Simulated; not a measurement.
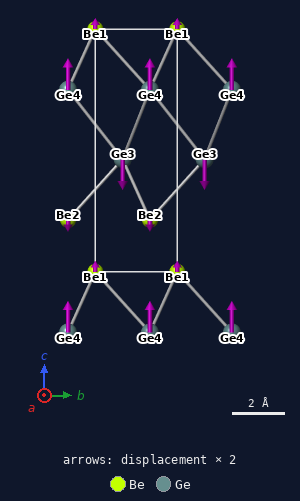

This is a relaxation of a crystal of BeGe (a generated structure, set up in P3m1) (coarse preliminary run). The starting structure is drawn; purple arrows show the displacements (the part carried along by the change of the cell is left out), magnified 2 times.

The picture is a ball-and-stick view of the cell of the calculation, seen along the a axis.

Method: DFT PBE, scalar-relativistic, plane waves, PAW.

Input
```yaml
crystal:
  lattice:
    - [3.68771011, 0.0, 0.0]
    - [-1.84385506, 3.19365064, 0.0]
    - [0.0, 0.0, 9.45823944]
  atoms:
    - { symbol: Be, position: [0.0, 0.0, 0.0] }
    - { symbol: Be, position: [0.33333333, 0.66666667, 0.21444166] }
    - { symbol: Ge, position: [0.66666667, 0.33333333, 0.46384169] }
    - { symbol: Ge, position: [0.33333333, 0.66666667, 0.75059997] }
basis:
  ecutwfc: 420
kpoints:
  mp_grid: { grid: [6, 6, 2] }
hamiltonian:
  xc: pbe
scf:
  occupations: { method: gaussian, width: 0.1 }
  lower_state_search: "off"
output:
  forces: true
  stress: true
  eigenvalues: true
relax:
  adjacent_minimum: "off"
  f_tol: 0.04
  max_steps: 70
  cell: { stress_tol: 0.4 }
```

Command:
```bash
dft run input.yaml --threads 1 --pin off --max-ram 2560MiB --backend cpu --events-out ev --progress --plain --runs-dir out
```

> What did the optimiser do to the structure, and how much energy did it gain?

The energy falls by 1086 meV per atom in 14 accepted moves (16 points after the start). The largest force component goes from 0.26 to 0.0082 eV/Å. The pressure goes from −12.73 to 0.05 GPa. The line search rejected the trial step at point 10 of the run. The SCF was repeated once at an unchanged geometry on a basis and grid sized afresh for the cell, which shifted the energy by 0.6 meV per atom at most. The largest move relative to the cell is that of Ge4, 0.62 Å along +c. By element the largest moves are Ge 0.62 Å, Be 0.23 Å. The volume changes by −43.0 %, with a = b 3.688 → 2.716 Å (−26.3 %), c 9.458 → 9.929 Å (+5.0 %). Near-neighbour distances that change, for instance: Ge3–Ge3 3.688 → 2.716 Å, Ge3–Ge4 3.448 → 4.360 Å, Be1–Be2 2.941 → 2.296 Å, Be1–Ge4 3.178 → 2.602 Å. New bonds form, among them: Be1–Be2 (2.94 → 2.30 Å). The space group stays P3m1 (No. 156).

Cost: the PBE cell relaxation behind this (4 atoms in its input) needed 2 min of wall time on one thread of Intel Xeon at 2.5 GHz (Skylake/Cascade Lake), with a peak memory of 0.41 GiB. The host was shared, and the program was a development build.
